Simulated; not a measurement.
**CH3GaLi (doublet): density, localisation and related maps**

```yaml
atoms:
  - { symbol: C, position_ang: [-0.4581, -1.4513, 0.6439] }
  - { symbol: Ga, position_ang: [0.6103, 0.1860, 0.3725] }
  - { symbol: Li, position_ang: [0.4165, -1.8639, -1.1421] }
  - { symbol: H, position_ang: [1.0643, -0.1316, -1.2924] }
  - { symbol: H, position_ang: [-0.5160, -1.8322, 1.6757] }
  - { symbol: H, position_ang: [-1.5032, -1.2374, 0.3186] }
```

Geometry: PBE0-D3(BJ)/def2-SVP.

Method: isolated molecule in a Gaussian basis; Kohn-Sham density functional theory, functional PBE0.

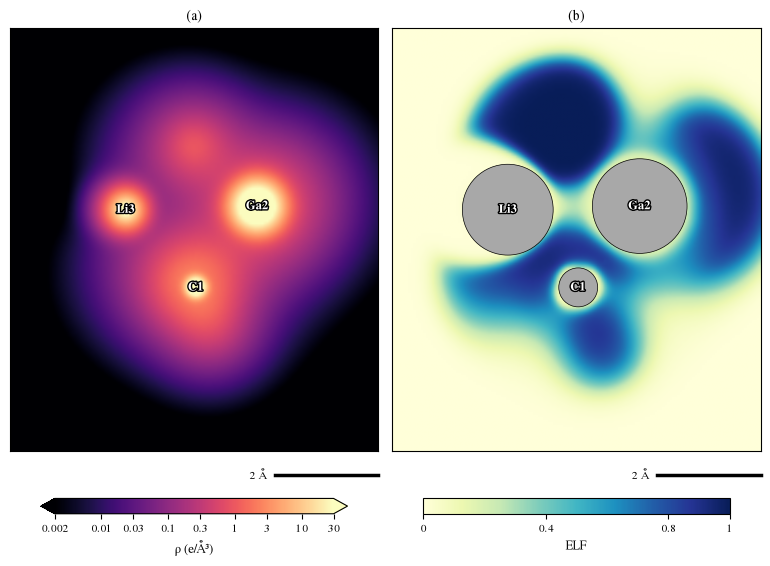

Figure 1. (a) electron density; (b) ELF on the plane of atoms Ga2, C1 and Li3. Grey discs cover the atomic cores in the ELF map.

**Interpret the plot.**

Atoms in the plane: C, Ga and Li. C–Ga (1.97 Å): the density is about 0.72 e/Å³ at the midpoint; the ELF peaks at about 0.85 in the valence shell of C, 0.7 Å from its nucleus, and is about 0.45 at the midpoint. C–Li (2.03 Å): ρ at the midpoint is about 0.42 e/Å³; the ELF peaks at about 0.90 in the valence shell of C, 0.8 Å from its nucleus, and is about 0.85 at the midpoint.

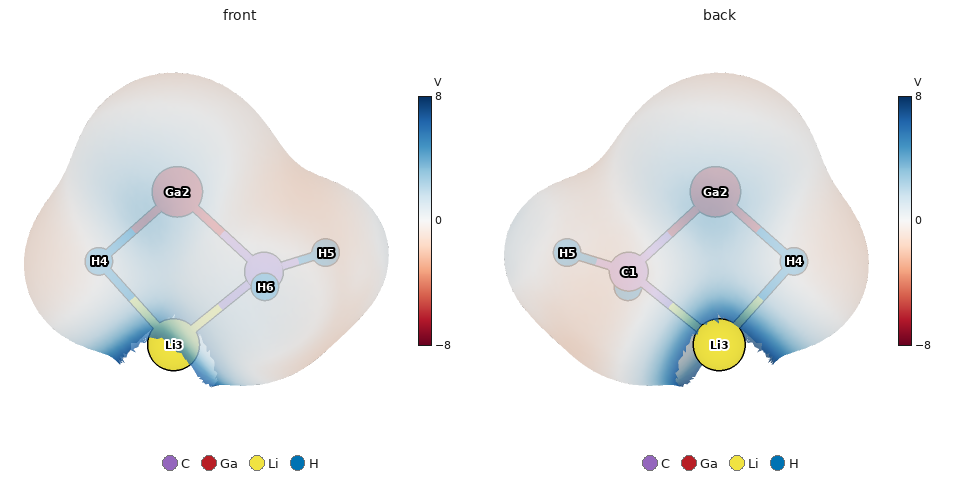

Figure 2. The molecular electrostatic potential painted on the density surface at 0.004 e/bohr³, seen from the front and from behind; red is negative and blue positive.

**Describe the electrostatic potential map.**

The most negative region (about −1.2 V, or −28 kcal/mol for a unit charge) lies over C1, the most positive (about +6.5 V, or +150 kcal/mol for a unit charge) over Li3.

**What dipole moment does the calculation give?**

Its dipole moment is 3.97 D.

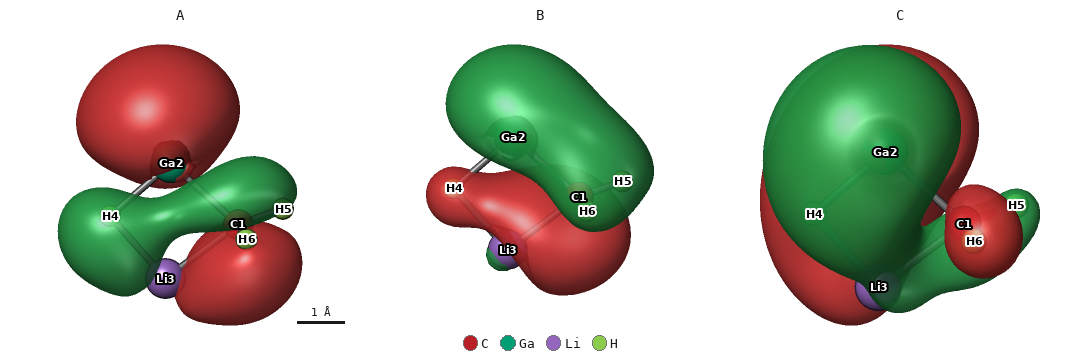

Figure 3. Three frontier orbitals at ±0.06 Å⁻³ᐟ² (green and red are the two phases), in no order.

**Order the three orbitals by energy and name them. All are α orbitals.**

B is the HOMO−1 (α) (−6.68 eV). Its weight (Hirshfeld) is mainly on C1 (about 50 %), Ga2 (about 30 %) and Li3 (about 10 %). A is the HOMO (α) (−4.85 eV). By Hirshfeld shares it lies mainly on Ga2 (about 55 %), C1 (about 25 %), H4 (about 10 %) and Li3 (about 5 %). C is the LUMO (α) (−1.16 eV). By Hirshfeld shares it lies mainly on Ga2 (about 65 %), Li3 (about 20 %) and C1 (about 5 %).

**What is the gap between the highest occupied and lowest empty α orbitals?**

3.69 eV between the orbital energies.

The run behind this (6 atoms in its input) took 12 s on one thread of Intel Xeon at 2.5 GHz (Skylake/Cascade Lake). Command: `dft run input.yaml --threads 1 --pin off --max-ram 2610MiB --events-out events.jsonl --progress --plain --runs-dir runs`. The host was shared with other jobs. The program was a development build.
